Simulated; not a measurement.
## Electronic structure of H₂OSi···H₂ in real space

Input file:

```
crystal:
  periodic: [false, false, false]
  atoms:
    - { symbol: Si, position_ang: [-0.144911, -0.468007, 0.677675] }
    - { symbol: H, position_ang: [0.121531, 1.136062, -1.503575] }
    - { symbol: O, position_ang: [1.280798, -0.874414, 0.272325] }
    - { symbol: H, position_ang: [0.59969, 0.689536, -1.243224] }
    - { symbol: H, position_ang: [-1.388121, -1.13822, 0.186557] }
    - { symbol: H, position_ang: [-0.468887, 0.654944, 1.610342] }
magnetization:
  spin_polarized: true
basis:
  gaussian: { orbitals: def2-SVP }
hamiltonian:
  xc: r2scan
  dispersion: d4
relax:
  f_tol: 0.03
  max_steps: 50
output:
  orbitals: {}
```

Command:

```sh
dft run input.yaml --threads 2 --pin off --max-ram 3072MiB --backend cpu --events-out ev --progress --plain --runs-dir out
```

The fields are those of the relaxed geometry.

Level of theory: UKS r2SCAN-D4/def2-SVP.

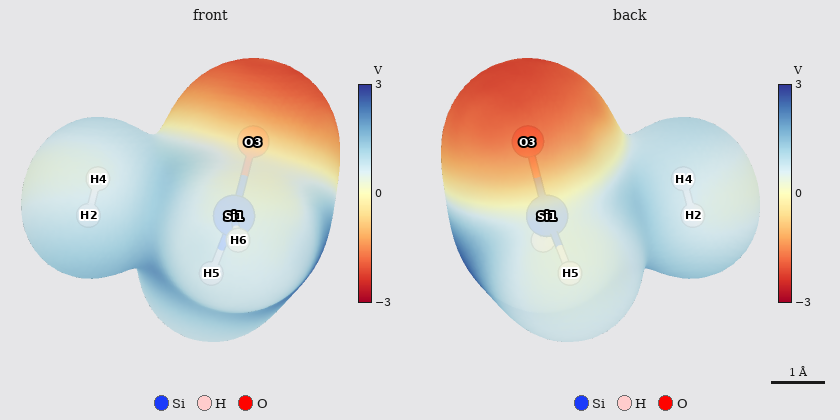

Figure 1. The electrostatic potential painted on the density surface at 0.002 e/bohr³, seen from the front and from behind; red is negative and blue positive.

Q: Describe the electrostatic potential map.

A: The most negative region (about −2.2 V) lies over O3, the most positive (about +2.5 V) over Si1. O3 is a likely acceptor of a hydrogen bond.

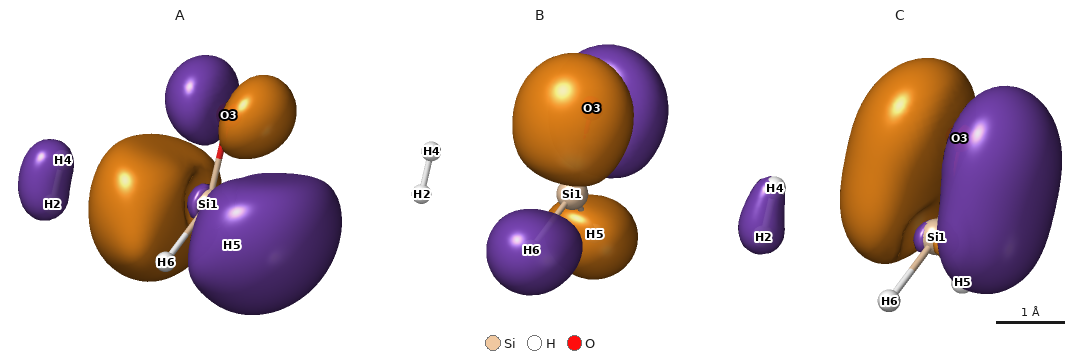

Figure 2. Three frontier orbitals at ±0.1 Å⁻³ᐟ² (orange and purple are the two phases), in no order.

Q: Which picture is the HOMO−1, the HOMO and the LUMO?

A: C is the HOMO−1 (−7.77 eV). Its weight (Hirshfeld) is mainly on O3 (about 70 %) and Si1 (about 25 %). B is the HOMO (−6.75 eV). It lies mainly on O3 (about 75 %); largely a lone pair of O3. A is the LUMO (−2.39 eV). It lies mainly on Si1 (about 65 %) and O3 (about 20 %).

Q: What is the HOMO–LUMO gap?

A: 4.36 eV between the orbital energies.

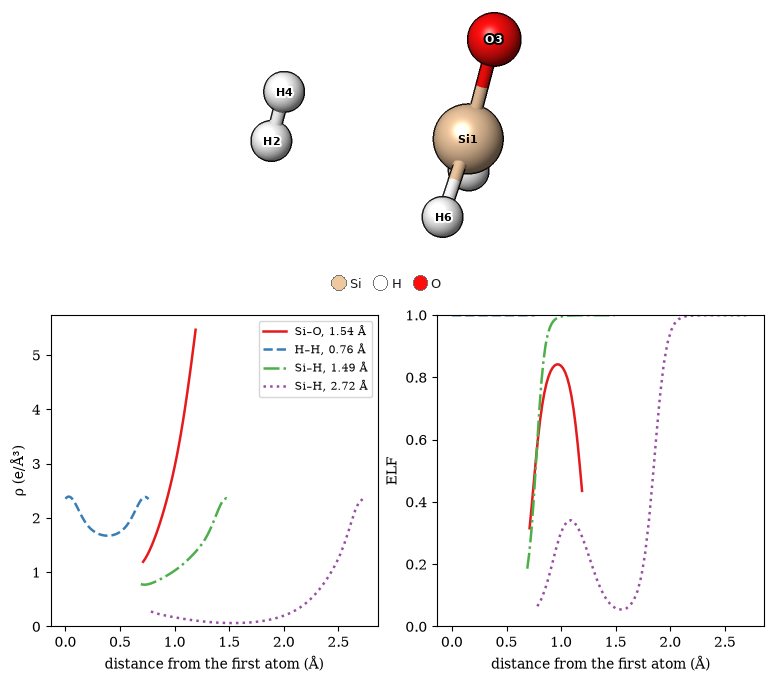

Figure 3. Electron density and electron localisation function along straight lines between neighbouring atoms. The curves leave out the atomic cores. The structure is drawn too.

Q: What can be read from the curves?

A: Si–O (1.54 Å): ρ is about 1.4 e/Å³ halfway; the ELF peaks at about 0.85 between the atoms: a polar covalent bond.
H–H (0.76 Å): ρ at the midpoint is about 1.7 e/Å³; the ELF peaks at about 1 between the atoms.
Si–H (1.49 Å): the density is about 0.77 e/Å³ at the midpoint; the ELF climbs to about 1 towards the hydrogen, as it does in any bond to H.
Si1···H4 (2.72 Å): the density falls to about 0.06 e/Å³ on the way; the ELF dips to about 0.05 between them.

Run time: the r2SCAN-D4/def2-SVP relaxation behind this (6 atoms in its input) took 15 s (wall time) on 2 threads of Arm Neoverse V1, with a peak memory of 0.15 GiB. The host was shared, and the program was a development build.
